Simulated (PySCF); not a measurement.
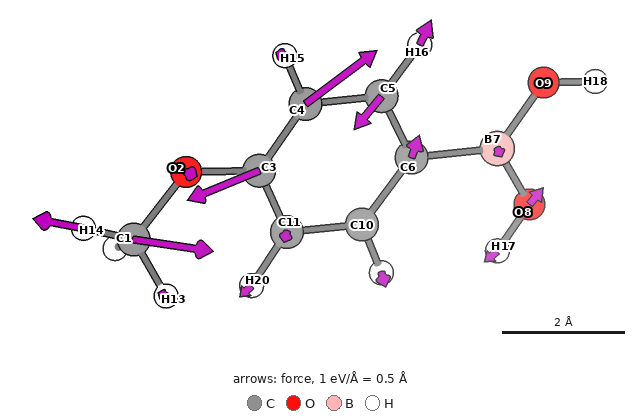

Starting geometry of C$_{7}$H$_{9}$BO$_{3}$ with the computed forces as purple arrows. Style: ball-and-stick. Shown at a tilt.

The start comes from GFN2-xTB. Its atoms were then displaced at random by about 0.01 Å.

All numbers below come from PySCF 2.14.0, density-fitted response routines, PBE0-D3(BJ)/def2-SVP geometry optimisation, gas phase. 

### Is this structure relaxed? If not, where do the atoms go?

It isn't relaxed: the largest force vector, on a C atom, is 3.14 eV/Å. The final displacements have little in common with the starting forces (cosine between the two patterns 0.26). The largest move after the best rigid fit is that of an H atom, 0.14 Å. Largest moves by element: H 0.14 Å, C 0.06 Å, O 0.06 Å, B 0.01 Å. Near-neighbour distances that change, for instance: C–H 1.043 → 1.097 Å, C–C 1.357 → 1.403 Å, C–O 1.376 → 1.346 Å, C–H 1.068 → 1.093 Å. Bond angles that change, for instance: B–O–H 117.3° → 113.3°, C–C–H 121.7° → 118.2°, C–C–H 118.6° → 121.7°. The energy falls by 21.5 kJ/mol in 8 geometry steps.

Timing: the PBE0-D3(BJ)/def2-SVP geometry optimisation behind this (20 atoms in its input) needed 2.9 min on one thread of Arm Neoverse V2, with a peak memory of 0.87 GiB. The host was shared with other jobs.
